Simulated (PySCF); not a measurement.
# [SnF3]− (SMILES [F][Sn-]([F])[F]): levels of theory compared

Wanted: a comparison of 3 runs (M06-2X/STO-3G, PBE0/STO-3G, CCSDT/STO-3G) of [SnF3]−. 

Program for the calculation: PySCF 2.14.0.

19 further runs of the same task are left out: 9 that didn't finish, 10 set aside as unsound or not needed.

## 1. The molecule

[SnF3]− has 4 atoms, charge -1, and is taken as a singlet. As SMILES, `[F][Sn-]([F])[F]`. Geometry: a GFN2-xTB relaxation, a rough one for these elements and not checked as a minimum.

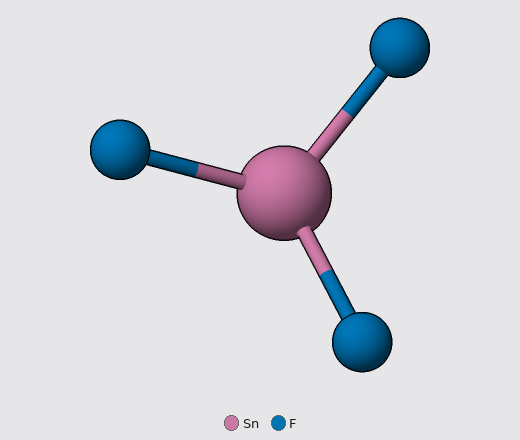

Viewed from a chosen angle; tin pink, fluorine blue.

## 2. The energy at M06-2X/STO-3G (run 1)

File run.py:

```python
# [SnF3]-
from pyscf import gto, dft

mol = gto.Mole()
mol.atom = '''
Sn    -0.006803     0.006142     0.890023
F      4.098287    -0.072622    -0.266357
F     -1.985063     3.578215    -0.336504
F     -2.106421    -3.511735    -0.287144
'''
mol.max_memory = 1860
mol.charge = -1
mol.spin = 0
mol.verbose = 3
mol.basis = 'sto-3g'
mol.unit = 'bohr'
mol.build()

mf = dft.RKS(mol)
mf.xc = 'm06-2x'
mf.conv_tol = 1e-10
mf.grids.level = 5
mf.kernel()
if not mf.converged:
    mf = mf.newton().run(mf.mo_coeff, mf.mo_occ)

energy = mf.e_tot
print(f'total energy: {energy:.8f} hartree')
```

Run with:

```sh
$ OMP_NUM_THREADS=1 python run.py
```

The program printed:

```text
converged SCF energy = -6260.44977729238
total energy: -6260.44977729 hartree
```

Run time: 25 s. Hardware: 1 thread of Arm Neoverse V1, shared host; peak memory 0.29 GiB.

## 3. The energy at PBE0/STO-3G (run 2)

File geometry.xyz:

```xyz
4
F3Sn
Sn    -0.003600     0.003250     0.470980
F      2.168720    -0.038430    -0.140950
F     -1.050450     1.893510    -0.178070
F     -1.114670    -1.858330    -0.151950
```

File run.py:

```python
# [SnF3]-
from pyscf import gto, dft

mol = gto.Mole()
mol.atom = 'geometry.xyz'
mol.basis = 'sto-3g'
mol.max_memory = 1860
mol.verbose = 4
mol.charge = -1
mol.build()

mf = dft.RKS(mol, xc='pbe0')
mf.conv_tol = 1e-10
mf.grids.level = 5
mf.kernel()
if not mf.converged:
    mf = mf.newton().run(mf.mo_coeff, mf.mo_occ)

etot = mf.e_tot
print('E = %.10f Eh' % etot)
```

Run with:

```sh
$ OMP_NUM_THREADS=1 python run.py
```

The program printed:

```text
PySCF version 2.14.0

[... 71 lines left out ...]
converged SCF energy = -6259.75339568366
E = -6259.7533956837 Eh
```

Wall time 6.3 s (1 thread of Arm Neoverse V1, shared host); peak memory 0.29 GiB.

## 4. A single-point energy at CCSDT/STO-3G (run 3)

File job.py:

```python
# [SnF3]-
from pyscf import gto, scf, cc

molecule = gto.Mole()
molecule.atom = '''
Sn    -0.006803     0.006142     0.890023
F      4.098287    -0.072622    -0.266357
F     -1.985063     3.578215    -0.336504
F     -2.106421    -3.511735    -0.287144
'''
molecule.max_memory = 1860
molecule.verbose = 4
molecule.unit = 'bohr'
molecule.charge = -1
molecule.basis = 'sto-3g'
molecule.build()

hf = scf.RHF(molecule)
hf.conv_tol = 1e-10
hf.kernel()
if not hf.converged:
    hf = hf.newton().run(hf.mo_coeff, hf.mo_occ)

mycc = cc.CCSDT(hf, frozen=21)
mycc.kernel()
energy = mycc.e_tot
print('E(%s) = %.9f' % ('CCSDT', energy))
```

Run with:

```sh
$ OMP_NUM_THREADS=1 python job.py
```

The program printed:

```text
PySCF version 2.14.0

[... 58 lines left out ...]
converged SCF energy = -6257.11109938805
[... 21 lines left out ...]
Init t2, MP2 energy = -6257.204385888757  E_corr(MP2) -0.093286500711
[... 26 lines left out ...]
RCCSDT converged
[... 3 lines left out ...]
E(CCSDT) = -6257.252897327
```

It took 8.7 s on 1 thread of Arm Neoverse V1, shared host; peak memory 0.12 GiB.

## 5. All runs side by side

```
run          level  integration grid  frozen core orbitals   energy (Eh)  HOMO energy (eV)  LUMO energy (eV)  HOMO–LUMO gap (eV)  wall time
  1  M06-2X/STO-3G                 5                     –  -6260.449777              4.55             10.15                5.60       25 s
  2    PBE0/STO-3G                 5                     –  -6259.753396              5.57              9.35                3.78      6.3 s
  3   CCSDT/STO-3G                 –                    21  -6257.252897              3.17             12.74                9.56      8.7 s
```

## 6. Summary of results

| quantity | value |
| --- | --- |
| run 3: total energy | -6257.25290 Eh |
| run 3: HOMO energy (Hartree–Fock orbitals) | 3.17 eV |
| run 3: LUMO energy (Hartree–Fock orbitals) | 12.74 eV |
| run 3: HOMO–LUMO gap (to an unbound level, set by the basis) | 9.56 eV |
| run 3: correlation energy (21 core orbitals frozen) | -141.8 mEh |
| run 3: T1 diagnostic | 0.020 |

In words: Totals of different functionals can't be ranked against each other. In runs 1, 2, 3 the HOMO lies above zero, so the outermost electron may be held by the basis alone. In runs 1, 2, 3 the basis is minimal, so the values are rough. In runs 1, 2, 3 relativity is left out where basis or elements ask for it. All runs together took 40 s, the longest 25 s.
